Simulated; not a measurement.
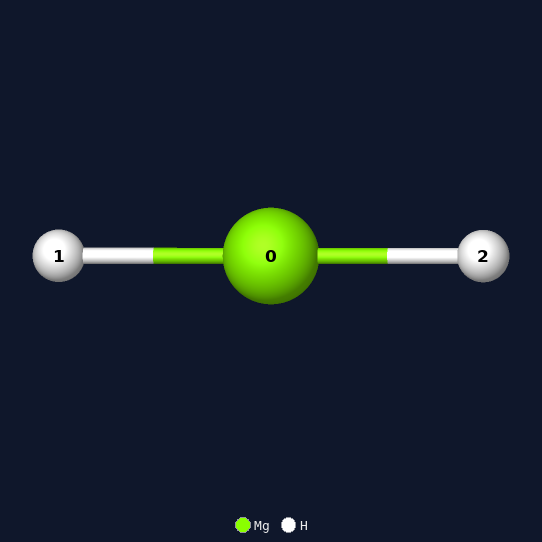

The structure as it stands in the input. Atoms are numbered from 0, in the order of the input.

Input:

```yaml
crystal:
  periodic: [false, false, false]
  atoms:
    - {symbol: Mg, position_ang: [-0.003994, -0.021439, -0.004504]}
    - {symbol: H, position_ang: [0.639158, 1.471245, 0.508183]}
    - {symbol: H, position_ang: [-0.646164, -1.514606, -0.516880]}
basis:
  gaussian: {orbitals: def2-SVP}
hamiltonian: {xc: {name: BLYP}}
md: {timestep: 2 fs, n_steps: 20, ensemble: nvt_nose_hoover, temperature: 1000, initial_velocities: maxwell_boltzmann, seed: 679}
```

It was started with:

```sh
dft run in.yaml --threads 2 --pin off --events-out ev --progress --plain --max-ram 32768MiB --backend cpu
```

What the program printed (its end):

```
mean field -5473.95104402 eV, -201.1639904904 hartree, gradient 2.1e-5 eV, S^2 0.000000; 1 other end points of the search recorded, 0 dependent functions left out
the calculation of the forces begins
reference -5473.95133268 eV, -201.1640010986 hartree; 7, 7 occupied and 21, 21 virtual orbitals, 295 factors
md step    20: t =    40.00 fs  T =   870.4 K  F+E_penalty+E_count = -5473.95104402 eV  E_kin = 0.112510 eV  conserved = -5473.84445303 eV  (23 SCF iters)
Total energy: -5473.95133268 eV, -201.1640010986 hartree
Atom 0 at     0.003547    -0.028346    -0.002662 Å, force     0.041263     0.601936     0.119352 eV/Å
Atom 1 at     0.560611     1.552476     0.490583 Å, force    -0.012337    -0.329932    -0.061299 eV/Å
Atom 2 at    -0.749442    -1.429285    -0.543691 Å, force    -0.028927    -0.272004    -0.058053 eV/Å
Dipole moment:     0.085103    -0.075897     0.021138 e Å
```

The calculation finished and met its thresholds.

Timing: the run behind this (3 atoms in its input) took 5.5 s (wall time) on 2 threads of AMD EPYC 7R13. The host was shared, so the time is rough. The program was a development build.
